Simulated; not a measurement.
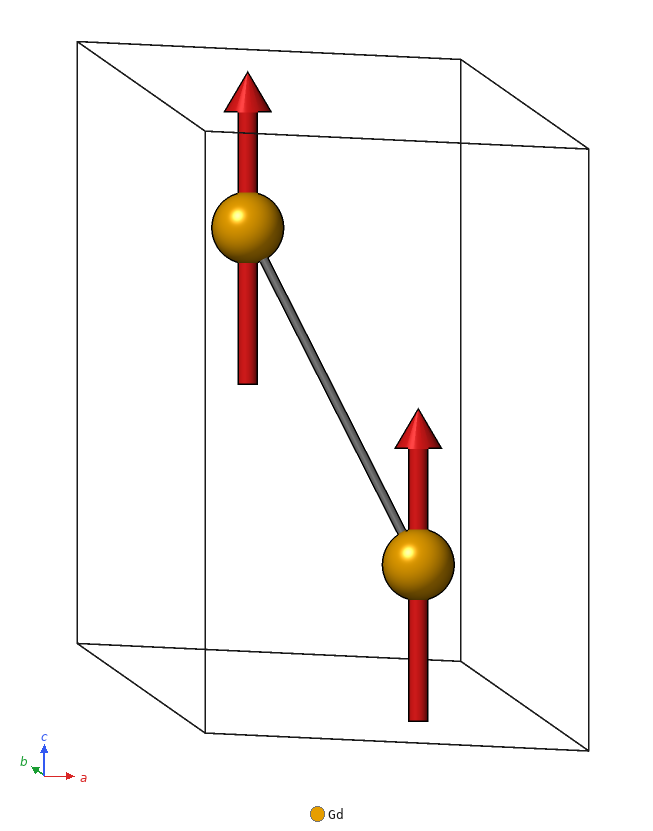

The figure gives a ball-and-stick picture of the atoms, viewed slightly off an axis. The wireframe shows the simulation cell. Arrows are the site magnetic moments above 0.25 μB; longer means larger, and red and blue are up and down (without spin-orbit coupling the axis itself is arbitrary).

This is the state reached for Gd. Theory: DFT PBE+U, scalar-relativistic, plane waves, PAW. Numerical settings: a 420 eV plane-wave basis, k-points on a 10×10×6 grid, Gaussian smearing of 0.05 eV, U_eff = 5.00 eV on Gd f, collinear spins.

> Classify the order and state the moments.

Ferromagnetic (within this cell). Site moments: 2 Gd +7.5 μB. The net spin moment of the whole cell is 15.5 μB, including what lies between the atoms and on sites without an arrow.

The initial geometry was the standard structure of this element. Earlier steps of the study, as a rule a relaxation of our own, may have changed the cell and positions, so they can lie some per cent off the listed ones. The program was used for an electronic-structure calculation on it.

Timing: the PBE+U single point behind this (2 atoms in its input) took 18 s (wall time) on 4 threads of Arm Neoverse V1, with a peak memory of 1 GiB. Command: `dft run input.yaml --threads 4 --pin off --max-ram 9216MiB --backend cpu --events-out ev --progress --plain --runs-dir out`. The host was shared with other jobs. The program was a development build.
